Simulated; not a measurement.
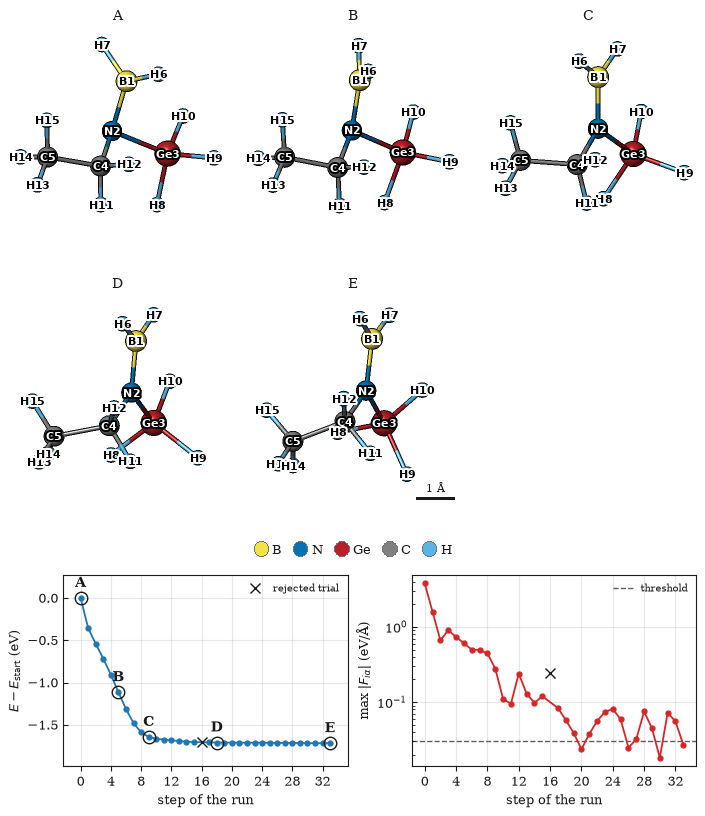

Frames of a relaxation of C₂H₁₀BGeN (coarse preliminary run), marked on the history of the run. Style: ball-and-stick. Shown from a free direction.

The start comes from a force field.

Theory: RKS PBE-D4/def2-SVP. Settings: force threshold 0.03 eV/Å; at most 200 steps.

Describe the path.

The largest moves after the best rigid fit, 1.86 Å, are those of H8 and H9. Largest moves by element: H 1.86 Å, N 0.79 Å, C 0.75 Å, Ge 0.52 Å, B 0.42 Å. Near-neighbour distances that change, for instance: B1–N2 1.488 → 1.404 Å, N2–C4 1.410 → 1.469 Å, C4–H12 1.163 → 1.110 Å, N2–Ge3 1.844 → 1.891 Å. Among the angles between lasting bonds that change: B1–N2–Ge3 104.6° → 120.2°, Ge3–N2–C4 107.6° → 117.0°, B1–N2–C4 114.3° → 122.8°. After 32 accepted moves (33 points after the start) the energy has fallen by 1.718 eV. Largest force component: 3.8 eV/Å at the start, 0.027 eV/Å at the end. The line search rejected the trial step at point 16 of the run, counted from 0. The forces were under the threshold at step 20 (counted from 0), but the run went on from there. From step 0 to 5: H6 moves most (0.82 Å), energy −1.115 eV. From step 5 to 9: H6 moves most (0.69 Å), energy −0.530 eV. From step 9 to 18: H14 moves most (0.73 Å), energy −0.065 eV. From step 18 to 33: H atoms move most (0.79 Å), energy −0.008 eV.

```tsv
step	E − E(0), eV	largest force component, eV/Å	note
0	0.0000	3.7801	
1	-0.3577	1.5839	
2	-0.5424	0.6619	
3	-0.7176	0.9052	
4	-0.9088	0.7339	
5	-1.1146	0.6076	
6	-1.3144	0.4989	
7	-1.4799	0.4946	
8	-1.5880	0.4442	
9	-1.6443	0.2793	
10	-1.6643	0.1105	
11	-1.6741	0.0953	
12	-1.6821	0.2398	
14	-1.6983	0.0975	
15	-1.7038	0.1199	
16	-1.7014	0.2446	rejected
17	-1.7076	0.0837	
18	-1.7092	0.0578	
20	-1.7105	0.0236	
21	-1.7109	0.0378	
22	-1.7113	0.0559	
23	-1.7116	0.0739	
25	-1.7128	0.0589	
26	-1.7137	0.0248	
27	-1.7143	0.0323	
28	-1.7145	0.0752	
29	-1.7151	0.0448	
31	-1.7168	0.0723	
32	-1.7173	0.0553	
33	-1.7177	0.0273
```

Run time: the run behind this (15 atoms in its input) took 84 s of wall time on 2 threads of AMD EPYC 7R13. The command was `dft run in.yaml --threads 2 --pin off --events-out ev --progress --plain --max-ram 32768MiB --backend cpu`. The host was shared with other jobs. The program was a development build.
